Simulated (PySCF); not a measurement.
## C$_{2}$H$_{3}$ (charge +1): single-point calculation

- system: C$_{2}$H$_{3}$, charge +1
- method: RPA/STO-6G, RHF (PySCF 2.14.0)

The geometry is that of the parent species in another charge or spin state. The geometry comes from this level: GFN2-xTB.

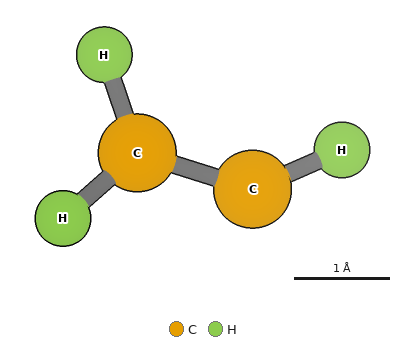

**Figure 1.** The input geometry (ball-and-stick view, seen at a tilt).

## Summary

| quantity | value |
| --- | --- |
| outcome | converged |
| total energy | −77.012110 hartree |
| SCF energy | −76.877234 hartree |
| correlation energy | −0.134877 hartree |
| basis functions | 13 |
| HOMO of the SCF reference | −19.76 eV |
| LUMO of the SCF reference | −6.21 eV |
| hardware | 1 thread of Arm Neoverse V2, 24 GiB of memory available, shared host |
| wall time | 0.64 s |
| peak memory | 0.12 GiB |

## Remarks

The record of the run, not the program, notes: dipole of an ion depends on the origin.

## Input file (job.py)
```python
from pyscf import gto
from pyscf.gw.rpa import RPA

system = gto.M(
    atom=[
    ('C', (0.488520, -0.426400, 0.565940)),
    ('C', (-0.135750, 0.376760, -0.223760)),
    ('H', (0.488770, -1.456780, 0.834720)),
    ('H', (-0.941450, 0.075310, -0.899950)),
    ('H', (0.099910, 1.431120, -0.276960)),
],
    charge=1,
    basis='sto-6g',
    max_memory=1860,
    spin=0,
    verbose=3,
)

calc0 = system.RHF()
calc0.conv_tol = 1e-10
calc0.kernel()
if not calc0.converged:
    calc0 = calc0.newton().run(calc0.mo_coeff, calc0.mo_occ)

rpa = RPA(calc0, frozen=2)
rpa.kernel()
e_exx = calc0.e_tot
e_final = e_exx + rpa.e_corr
print('E = %.10f Eh' % e_final)
```

Run as:
```bash
OMP_NUM_THREADS=1 python job.py
```

## Log
```
converged SCF energy = -76.8772335594559

WARN: Even tempered Gaussians are generated as DF auxbasis for  H C

E(RPA) = -77.0128222504052  E_corr = -0.134876541158112  E_hf = -76.8779457092471
E = -77.0121101006 Eh
```

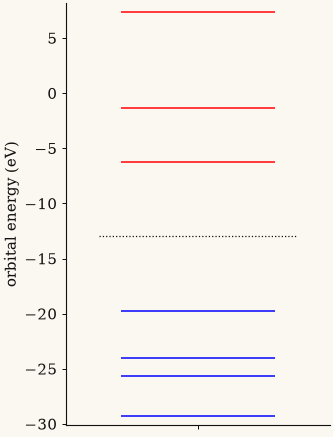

**Figure 2.** Orbital energies near the frontier (SCF reference); the dotted line parts filled from empty levels, and levels within 0.02 eV of each other stand side by side. Highest filled −19.76 eV, lowest empty −6.21 eV, 13.55 eV apart.
